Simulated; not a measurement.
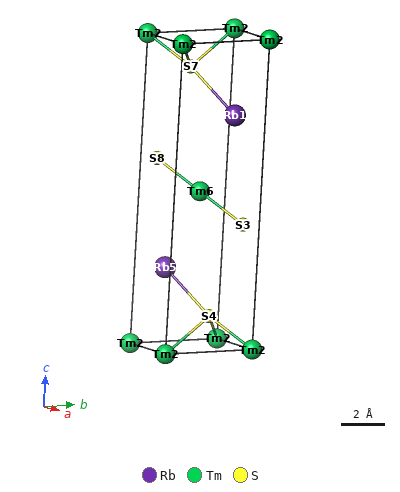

Figure 1. The input geometry (ball-and-stick view of the reduced cell, seen slightly off an axis; atoms are numbered from 1 in the order of the input). Near neighbours in the crystal (not all of them lie inside the picture): Rb has 6 S at 3.24 Å; Tm has 6 S at 2.78 Å; S has 3 Rb at 3.24 Å and 3 Tm at 2.78 Å.

Single-point calculation, with input and output: RbTmS2 (part 1 of 3)

RbTmS2 (R-3m, 8 atoms in the cell), computed with DFT PBEsol+U, scalar-relativistic, plane waves, PAW, Ueff = 7 eV on Tm atom 2 f; Ueff = 7 eV on Tm atom 6 f.

The structure was built on a prototype by a generator; it need not be a known phase. The run did not end well. It belongs to a series of runs on one base structure; here: ferromagnetic start, free, default search. Figures and captions count atoms from 1; the log counts them from 0 in places.

## Input file
```yaml
crystal:
  lattice:
    - [2.03856911, -1.17696842, 14.80156754]
    - [-2.03856911, -1.17696842, 14.80156754]
    - [0.0, -4.70787368, 14.80156754]
  atoms:
    - { symbol: Rb, position: [0.5, 0.5, 0.75] }
    - { symbol: Tm, position: [0.0, 0.0, 0.0], spin: 2.0 }
    - { symbol: S, position: [0.2667, 0.2667, 0.86665] }
    - { symbol: S, position: [0.7333, 0.7333, 0.63335] }
    - { symbol: Rb, position: [0.5, 0.5, 0.25] }
    - { symbol: Tm, position: [0.0, 0.0, 0.5], spin: 2.0 }
    - { symbol: S, position: [0.2667, 0.2667, 0.36665] }
    - { symbol: S, position: [0.7333, 0.7333, 0.13335] }
basis:
  ecutwfc: 420
  ecutrho_ratio: 4
kpoints:
  mp_grid: { grid: [6, 6, 6] }
hamiltonian:
  xc: pbesol
  hubbard:
    sites: [{ site: 1, l: f, u_eff: 7.0 }, { site: 5, l: f, u_eff: 7.0 }]
    double_counting: amf
scf:
  occupations: { method: gaussian, width: 0.05 }
output:
  forces: true
  stress: true
  eigenvalues: true
  populations: true
  hubbard: { sites: [{ site: 1, l: f }, { site: 5, l: f }] }
magnetization:
  spin_polarized: true
```

Run as:
```bash
dft run input.yaml --threads 8 --pin off --max-ram 12288MiB --backend cpu --events-out ev --progress --plain --runs-dir out
```

## The program's output
```
basis.fft_grid_basis auto: the FFT boxes are laid along the combinations [[1, 0, -1], [0, 1, -1], [1, 1, -1]] of the cell's own vectors, 4.077, 4.077 and 14.988 Å long. The dense box has 30×30×108 points. Along the cell's own vectors, as sized, it would have 108×108×108, 12.96 times as many. Of the 24 symmetry operations that the crystal satisfies within crystal.symmetry.tolerance (time reversal apart; of a slab, those that keep its plane) the dense box along the cell's own vectors carries 24, and the one as laid loses 16 of those. basis.fft_grid_basis: typed keeps the cell's own vectors: state it where this run's energies or levels are differenced outside the engine with another run's, or held beside a run that keeps those vectors.
Rb: projections on atomic orbitals take those of the free atom [Ar 3d10] 4s2 4p6 5s1, of charge +0.00 (hamiltonian.pseudopotentials.projection_atoms); the dataset's partial waves leave at most 2.5e-6 of an orbital's norm unspanned inside its sphere
Tm: projections on atomic orbitals take those of the free atom [Kr 4d10] 4f13 5s2 5p6 5d0 6s2, of charge +0.00 (hamiltonian.pseudopotentials.projection_atoms); the dataset's partial waves leave at most 2.0e-4 of an orbital's norm unspanned inside its sphere
S: projections on atomic orbitals take those of the free atom [Ne] 3s2 3p4, of charge +0.00 (hamiltonian.pseudopotentials.projection_atoms); the dataset's partial waves leave at most 1.6e-7 of an orbital's norm unspanned inside its sphere
Engine: dft, aarch64-unknown-linux-gnu
Pseudopotentials: kind: paw
Pseudopotential: Rb, paw, valence charge 9, recommended cutoff 420 eV (normal), Rb.paw
Pseudopotential: Tm, paw, valence charge 23, recommended cutoff 420 eV (normal), Tm.paw
Pseudopotential: S, paw, valence charge 6, recommended cutoff 420 eV (normal), S.paw
Functional definition: PBEsol
  exchange = pbesol_x
  correlation = pbesol_c
Crystal: 8 atoms, lattice volume = 213.083 Å³
Basis set: ecut = 420 eV, 4147 PW (Γ), FFT grids on a1−a3, a2−a3, a1+a2−a3, exchange–correlation on 60×60×216 points (8 copies of the dense FFT grid, shifted against one another)
Bands: 56, of which v1, the nominal top of the filled ones, is band 44 counted from 1 (43 counted from 0)
Symmetry: 24 space group operations
Space group: R-3m (ITA 166), of the structure as read, at distance tolerance 6.0e-5 Å
Magnetic group: BNS 166.97 (UNI 1327), of the structure as read, at distance tolerance 6.0e-5 Å
k-points: 32 of 216
Non-local potential: Rb, projectors of the file, l = 0: 3, l = 1: 2, l = 2: 2
Non-local potential: Tm, projectors of the file, l = 0: 3, l = 1: 2, l = 2: 2, l = 3: 3
Non-local potential: S, projectors of the file, l = 0: 2, l = 1: 2, l = 2: 2
PAW form: soft (Blöchl's): semilocal exchange-correlation on the pseudo side does not see the compensation charge
PAW frozen core: Rb, regenerated for the run's functional, and the local potential with it (the file was generated under x = pbe(κ = 0.804, μ = 0.2195149727645171), c = pbe(β = 0.06672455060314922))
PAW frozen core: Tm, regenerated for the run's functional, and the local potential with it (the file was generated under x = pbe(κ = 0.804, μ = 0.2195149727645171), c = pbe(β = 0.06672455060314922))
PAW frozen core: S, regenerated for the run's functional, and the local potential with it (the file was generated under x = pbe(κ = 0.804, μ = 0.2195149727645171), c = pbe(β = 0.06672455060314922))
PAW one-centre angular grid: Rb, 110 points (default); XC on 64 Gauss nodes
PAW one-centre angular grid: Tm, 590 points (default); XC on 64 Gauss nodes
PAW one-centre angular grid: S, 110 points (default); XC on 64 Gauss nodes
Initial density: superposition of atomic densities (chi_scale 0.1, normalization cell, long waves kept (reshape's long-wave potential 0.06 eV rms))
Starting moments: Σ|m| = 4 μB on 2 of 8 sites
Initial wavefunctions: pseudopotential atomic-orbital guess
Functional: x = pbesol(κ = 0.804, μ = 0.12345679012345678), c = pbesol(β = 0.046)
```

The run behind this (8 atoms in its input) was stopped at its time limit after 3.3 min of wall time on 8 threads of Arm Neoverse N1, with a peak memory of 4.2 GiB. The host was shared with other jobs. The program was a development build.
